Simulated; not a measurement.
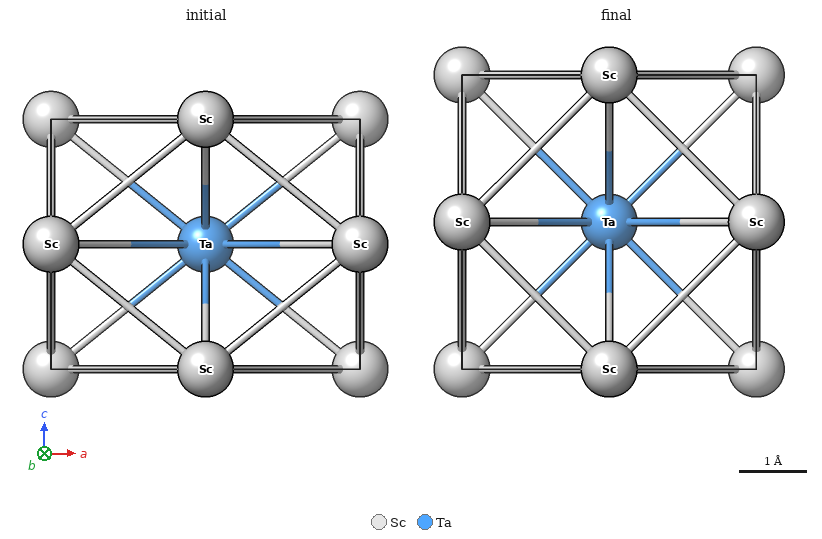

The structure of a crystal of Sc3Ta (a generated structure, set up in P4/mmm) (coarse preliminary run) before (left) and after (right) a relaxation, at one scale.

Style: ball-and-stick. Shown: the cell of the calculation, along the b axis.

All numbers below come from an electronic-structure code, DFT PBE, scalar-relativistic, plane waves, PAW. (plane-wave cutoff 420 eV; k-point mesh 4 × 4 × 4; occupations gaussian; smearing width 0.1 eV; no spin polarisation; cell and atoms relaxed; force threshold 0.04 eV/Å; at most 70 steps)

Q: What changed between the two?

A: Over 6 accepted moves (8 points after the start) the energy falls by 99.6 meV per atom. All forces vanish by symmetry, so only the cell relaxes. Pressure: 5.34 GPa at the start and 0.04 GPa at the end. The SCF was repeated twice at an unchanged geometry on a basis and grid sized afresh for the cell, which shifted the energy by 1.4 meV per atom at most. The atoms keep their places relative to the cell (all moves are under 0.005 Å). The volume changes by +6.9 %, with a = b 4.662 → 4.441 Å (−4.7 %), c 3.770 → 4.438 Å (+17.7 %). Near-neighbour distances that change, for instance: Sc–Sc 3.297 → 3.141 Å, Sc–Ta 3.297 → 3.141 Å, Sc–Sc 2.998 → 3.139 Å, Sc–Ta 2.998 → 3.139 Å. The space group (tolerance 0.01 Å) goes from P4/mmm (No. 123) to Pm-3m (No. 221). Cost: 39 s on 1 thread of Intel(R) Xeon(R) Processor @ 2.70GHz, on a shared host, peak memory 0.39 GiB.

Limits of the set-up: the k-point mesh is coarse for a cell with partly filled bands.
